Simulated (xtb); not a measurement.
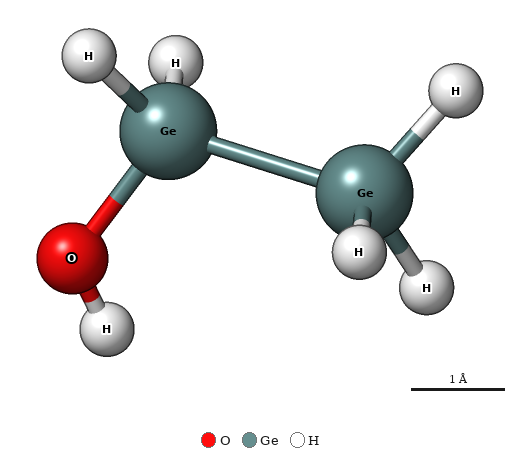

*The structure as given in the input (ball-and-stick view, seen at a tilt). Sticks mark near contacts.*

**Run report: Ge2H6O, frequency calculation (part 1 of 2)**

System: Ge2H6O.
Method: GFN2-xTB (xtb 6.7.1).

The geometry was optimised with GFN2-xTB.

The program's output:
```
* xtb version 6.7.1
   ID    Z sym.   atoms
    1    8 o      1
    2   32 ge     2, 3
    3    1 h      4-9

           -------------------------------------------------
          |                Calculation Setup                |
           -------------------------------------------------

          program call               : xtb coord -I input.inp --hess --gfn 2 -P 1
          coordinate file            : coord
          omp threads                :                     1

           -------------------------------------------------
          |                 G F N 2 - x T B                 |
           -------------------------------------------------

      * Hamiltonian:
        H0-scaling (s, p, d)           1.850000    2.230000    2.230000
        zeta-weighting                 0.500000
      * Dispersion:
        s8                             2.700000
        a1                             0.520000
        a2                             5.000000
        s9                             5.000000
      * Repulsion:
        kExp                           1.500000    1.000000
        rExp                           1.000000
      * Coulomb:
        alpha                          2.000000
        third order                    shell-resolved
        anisotropic                    true
        a3                             3.000000
        a5                             4.000000
        cn-shift                       1.200000
        cn-exp                         4.000000
        max-rad                        5.000000

          ...................................................
          :                      SETUP                      :
          :.................................................:
          :  # basis functions                  30          :
          :  # atomic orbitals                  28          :
          :  # shells                           14          :
          :  # electrons                        20          :
          :  max. iterations                   250          :
          :  Hamiltonian                  GFN2-xTB          :
          :  restarted?                      false          :
          :  GBSA solvation                  false          :
          :  PC potential                    false          :
          :  electronic temp.          300.0000000     K    :
          :  accuracy                    1.0000000          :
          :  -> integral cutoff          0.2500000E+02      :
          :  -> integral neglect         0.1000000E-07      :
          :  -> SCF convergence          0.1000000E-05 Eh   :
          :  -> wf. convergence          0.1000000E-03 e    :
          :  Broyden damping             0.4000000          :
          :  net charge                          0          :
          :  unpaired electrons                  0          :
          ...................................................

 iter      E             dE          RMSdq      gap      omega  full diag
   1    -10.9752751 -0.109753E+02  0.714E+00    6.00       0.0  T
   2    -10.9003275  0.749476E-01  0.798E+00    6.06       1.0  T
   3    -11.0505133 -0.150186E+00  0.333E+00    6.22       1.0  T
   4    -11.0511145 -0.601202E-03  0.161E+00    6.10       1.0  T
   5    -11.0540450 -0.293046E-02  0.596E-01    6.15       1.0  T
   6    -11.0545189 -0.473904E-03  0.171E-01    6.12       1.0  T
   7    -11.0545304 -0.114989E-04  0.375E-02    6.12       1.0  T
   8    -11.0545306 -0.212477E-06  0.141E-02    6.12       2.4  T
   9    -11.0545308 -0.175690E-06  0.573E-03    6.12       5.8  T
  10    -11.0545308 -0.282913E-07  0.124E-03    6.12      26.8  T
  11    -11.0545308 -0.829706E-09  0.357E-04    6.12      93.5  T
  12    -11.0545308 -0.175348E-09  0.261E-05    6.12    1275.7  T

   *** convergence criteria satisfied after 12 iterations ***

         #    Occupation            Energy/Eh            Energy/eV
      -------------------------------------------------------------
         1        2.0000           -0.6878626             -18.7177
       ...           ...                  ...                  ...
         4        2.0000           -0.5459974             -14.8573
         5        2.0000           -0.4801000             -13.0642
         6        2.0000           -0.4769416             -12.9782
         7        2.0000           -0.4491234             -12.2213
         8        2.0000           -0.4480914             -12.1932
         9        2.0000           -0.4310865             -11.7305
        10        2.0000           -0.4047559             -11.0140 (HOMO)
        11                         -0.1798810              -4.8948 (LUMO)
        12                         -0.1700327              -4.6268
        13                         -0.1364993              -3.7143
        14                         -0.0941965              -2.5632
        15                         -0.0688165              -1.8726
       ...                                ...                  ...
        28                          1.4768353              40.1867
      -------------------------------------------------------------
                  HL-Gap            0.2248750 Eh            6.1192 eV
             Fermi-level           -0.2923185 Eh           -7.9544 eV

 SCC (total)                   0 d,  0 h,  0 min,  0.012 sec
 SCC setup                      ...        0 min,  0.000 sec (  1.209%)
 Dispersion                     ...        0 min,  0.000 sec (  0.434%)
 classical contributions        ...        0 min,  0.000 sec (  0.176%)
 integral evaluation            ...        0 min,  0.001 sec ( 12.265%)
 iterations                     ...        0 min,  0.007 sec ( 56.693%)
 molecular gradient             ...        0 min,  0.003 sec ( 27.193%)
 printout                       ...        0 min,  0.000 sec (  1.827%)

         :::::::::::::::::::::::::::::::::::::::::::::::::::::
         ::                     SUMMARY                     ::
         :::::::::::::::::::::::::::::::::::::::::::::::::::::
         :: total energy             -10.998902347272 Eh    ::
         :: gradient norm              0.000112672808 Eh/a0 ::
         :: HOMO-LUMO gap              6.119159640560 eV    ::
         ::.................................................::
         :: SCC energy               -11.054526053836 Eh    ::
         :: -> isotropic ES            0.018511724666 Eh    ::
         :: -> anisotropic ES          0.000361033834 Eh    ::
         :: -> anisotropic XC          0.001654101767 Eh    ::
         :: -> dispersion             -0.004478009343 Eh    ::
         :: repulsion energy           0.055623706564 Eh    ::
         :: add. restraining           0.000000000000 Eh    ::
         :: total charge               0.000000000000 e     ::
         :::::::::::::::::::::::::::::::::::::::::::::::::::::

           -------------------------------------------------
          |                Numerical Hessian                |
           -------------------------------------------------
step length          :   0.00500
SCC accuracy         :   0.30000
Hessian scale factor :   1.00000
frozen atoms in %    :   0.00000    0
RMS gradient         :   0.00011
estimated CPU  time      0.01 min

writing file <hessian>.

 projected vibrational frequencies (cm⁻¹)
eigval :       -0.00    -0.00    -0.00    -0.00     0.00     0.00
eigval :       33.43   128.33   210.46   254.68   309.87   396.86
eigval :      450.28   559.90   608.93   675.77   744.46   827.86
eigval :      857.40   865.06   869.71  1810.64  1920.00  1958.38
eigval :     2011.96  2050.40  3642.11
           -------------------------------------------------
          |                Property Printout                |
           -------------------------------------------------

    * Orbital Energies and Occupations

         #    Occupation            Energy/Eh            Energy/eV
      -------------------------------------------------------------
         1        2.0000           -0.6878627             -18.7177
         2        2.0000           -0.6392292             -17.3943
         3        2.0000           -0.6172783             -16.7970
         4        2.0000           -0.5459974             -14.8573
         5        2.0000           -0.4801000             -13.0642
         6        2.0000           -0.4769416             -12.9782
         7        2.0000           -0.4491233             -12.2213
         8        2.0000           -0.4480912             -12.1932
         9        2.0000           -0.4310865             -11.7305
        10        2.0000           -0.4047559             -11.0140 (HOMO)
        11                         -0.1798808              -4.8948 (LUMO)
        12                         -0.1700326              -4.6268
        13                         -0.1364991              -3.7143
        14                         -0.0941964              -2.5632
        15                         -0.0688164              -1.8726
        16                         -0.0488746              -1.3299
        17                          0.0180322               0.4907
        18                          0.0646190               1.7584
        19                          0.0838572               2.2819
        20                          0.1683554               4.5812
        21                          0.2212231               6.0198
       ...                                ...                  ...
        28                          1.4768354              40.1867
      -------------------------------------------------------------
                  HL-Gap            0.2248750 Eh            6.1192 eV
             Fermi-level           -0.2923184 Eh           -7.9544 eV

     #   Z          covCN         q      C6AA      α(0)
     1   8 o        1.586    -0.461    22.121     6.347
     2  32 ge       3.606     0.211   168.049    23.304
     3  32 ge       3.765     0.079   170.178    23.415
     4   1 h        0.810     0.308     0.698     1.312
     5   1 h        0.933    -0.039     3.835     3.062
     6   1 h        0.937    -0.022     3.466     2.911
     7   1 h        0.939    -0.026     3.543     2.943
     8   1 h        0.937    -0.029     3.604     2.968
     9   1 h        0.938    -0.020     3.435     2.898

 Mol. C6AA /au·bohr⁶  :       1664.143689
 Mol. C8AA /au·bohr⁸  :      93306.717472
 Mol. α(0) /au        :         69.159890

Wiberg/Mayer (AO) data.
largest (>0.10) Wiberg bond orders for each atom

 ---------------------------------------------------------------------------
     #   Z sym  total        # sym  WBO       # sym  WBO       # sym  WBO
```

Timing: the xtb run behind this (9 atoms in its input) took 0.52 s of wall time on one thread of Intel Xeon at 2.5 GHz (Skylake/Cascade Lake). Launch command: `xtb coord -I input.inp --hess --gfn 2 -P 1 > xtb.out 2> xtb.err`. The host was shared, so the time is rough.
